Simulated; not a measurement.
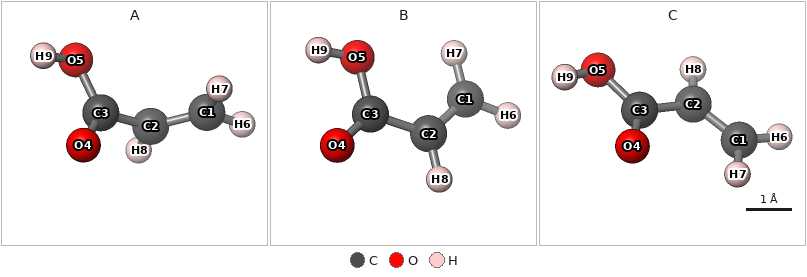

3 geometries from a converged minimum-energy path of C$_{3}$H$_{4}$O$_{2}$, shuffled. The picture is a ball-and-stick view, seen at a tilt.

Method: RKS PBE0-D4/6-31G* in the program. Settings: 5 movable images; climbing image; force threshold 0.03 eV/Å; iteration limit 60; starting path through a guess of the saddle point.

### One of them is the converged climbing image. Which?

A. In order along the path, whose images run from 0 to 6: B (image 0, 0.000 eV), A (image 3, +0.290 eV), C (image 6, −0.023 eV). The motion is a rotation about the C2–C3 bond by about 180°. No bond forms or breaks between the ends.

Run times: of two timed runs behind this, the shorter needed 1.9 min of wall time and the longer 3 min, on one thread of Arm Neoverse V1. The hosts were shared, and the program was a development build.
